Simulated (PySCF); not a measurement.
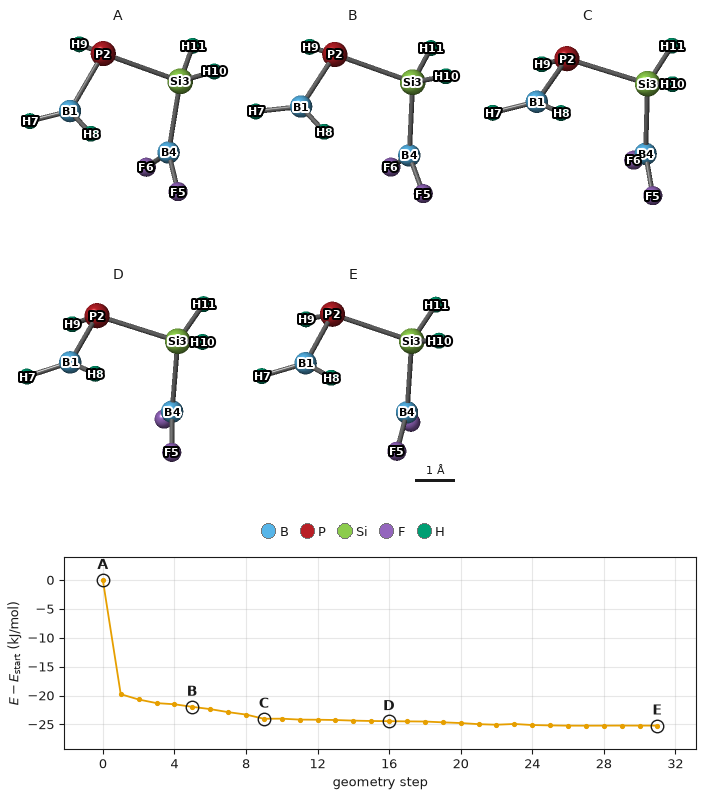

Frames of a relaxation of B₂SiPH₅F₂, marked on the history of the run. The picture is a ball-and-stick view, seen at a tilt.

The start comes from GFN2-xTB. Its atoms were then displaced at random by about 0.01 Å.

Level of theory: PBE0-D3(BJ)/def2-SVP geometry optimisation, gas phase in PySCF. 

Describe the path.

Over 31 geometry steps the energy falls by 25.2 kJ/mol. The atom that moves furthest after the best rigid fit is F6 (0.89 Å). By element the largest moves are F 0.89 Å, H 0.53 Å, B 0.32 Å, P 0.28 Å, Si 0.10 Å. Some distances before and after: Si3–B4 1.951 → 2.026 Å, B1–H7 1.142 → 1.206 Å, Si3–H10 1.461 → 1.492 Å, P2–H9 1.394 → 1.421 Å. Bond angles that change, for instance: P2–Si3–H11 103.3° → 109.1°, B4–Si3–H11 118.1° → 112.5°, F5–B4–F6 111.4° → 116.5°. Among other motions, groups turn about P2–Si3 by about 30°, Si3–B4 by about 20°. Cost: 2.6 min on 1 thread of Arm Neoverse V2, with other jobs on the host. From step 0 to 5: H7 moves most (0.49 Å), energy −22.0 kJ/mol. From step 5 to 9: H8 moves most (0.60 Å), energy −2.06 kJ/mol. From step 9 to 16: F5 moves most (0.31 Å), energy −0.42 kJ/mol. From step 16 to 31: F6 moves most (0.32 Å), energy −0.76 kJ/mol.

| step | E − E(0), kJ/mol |
| --- | --- |
| 0 | 0.00 |
| 1 | -19.77 |
| 2 | -20.69 |
| 3 | -21.31 |
| 4 | -21.51 |
| 5 | -21.96 |
| 6 | -22.35 |
| 7 | -22.87 |
| 8 | -23.30 |
| 9 | -24.02 |
| 10 | -24.01 |
| 11 | -24.17 |
| 12 | -24.19 |
| 13 | -24.24 |
| 14 | -24.35 |
| 16 | -24.45 |
| 17 | -24.47 |
| 18 | -24.50 |
| 19 | -24.64 |
| 20 | -24.77 |
| 21 | -24.96 |
| 22 | -25.06 |
| 23 | -24.93 |
| 24 | -25.11 |
| 25 | -25.17 |
| 27 | -25.22 |
| 28 | -25.21 |
| 29 | -25.20 |
| 30 | -25.21 |
| 31 | -25.21 |
